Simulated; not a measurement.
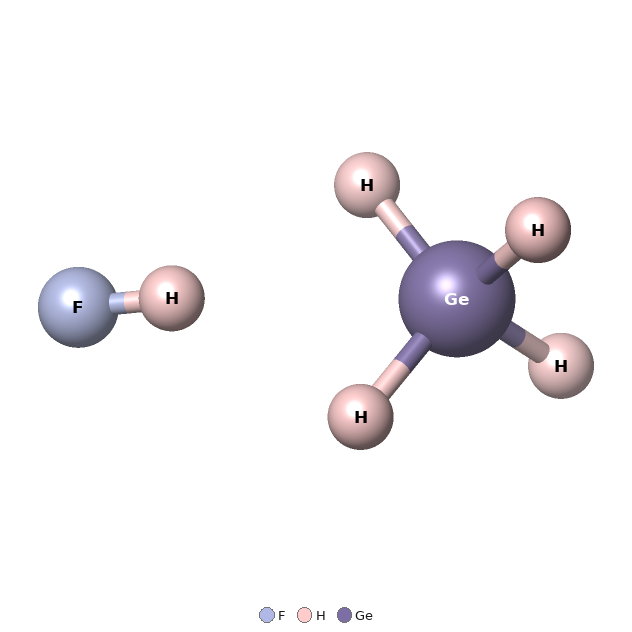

Starting geometry of the run.

Input file:

```yaml
crystal:
  periodic: [false, false, false]
  atoms:
    - {symbol: F, position_ang: [0.264600, -0.238100, -2.563200]}
    - {symbol: H, position_ang: [0.134700, 0.175300, -1.730900]}
    - {symbol: Ge, position_ang: [-0.073800, 0.007300, 0.861500]}
    - {symbol: H, position_ang: [-0.460800, -1.071900, 1.795800]}
    - {symbol: H, position_ang: [0.101200, 1.284100, 1.595600]}
    - {symbol: H, position_ang: [-1.167800, 0.190700, -0.140800]}
    - {symbol: H, position_ang: [1.201800, -0.347400, 0.182100]}
basis:
  gaussian: {orbitals: def2-SVP}
hamiltonian: {xc: pbe, dispersion: d4}
relax: {f_tol: 0.03, max_steps: 250}
```

Command:

```sh
dft run in.yaml --threads 2 --pin off --events-out ev --progress --plain --max-ram 5222MiB
```

What the program printed (its end):

```
mean field -59295.08079714 eV, -2179.0540276458 hartree, gradient 4.3e-5 eV, S^2 0.000000; 1 other end points of the search recorded, 0 dependent functions left out
the calculation of the forces begins
reference -59295.08082761 eV, -2179.0540287655 hartree; 23, 23 occupied and 48, 48 virtual orbitals, 789 factors
Total energy: -59295.14867203 eV, -2179.0565220018 hartree
Atom 0 at     0.036317    -0.875887    -2.118640 Å, force    -0.010086     0.010947     0.004880 eV/Å
Atom 1 at    -0.398712    -0.101231    -1.816205 Å, force     0.006012    -0.008990     0.000812 eV/Å
Atom 2 at     0.086300     0.177671     0.793316 Å, force     0.003925    -0.003359    -0.000224 eV/Å
Atom 3 at    -0.501348    -1.236886     0.978151 Å, force     0.001090    -0.001416    -0.002322 eV/Å
Atom 4 at    -0.086980     1.002621     2.092106 Å, force    -0.002883     0.002497     0.003517 eV/Å
Atom 5 at    -0.711381     0.917856    -0.324834 Å, force     0.000593    -0.000303    -0.008197 eV/Å
Atom 6 at     1.575705     0.115856     0.396207 Å, force     0.001349     0.000625     0.001533 eV/Å
Dipole moment:    -0.115746     0.243868     0.173815 e Å
```

Time and hardware: the run behind this (7 atoms in its input) took 12 s (wall time) on 2 threads of Arm Neoverse V1. The host was shared with other jobs. The program was a development build.
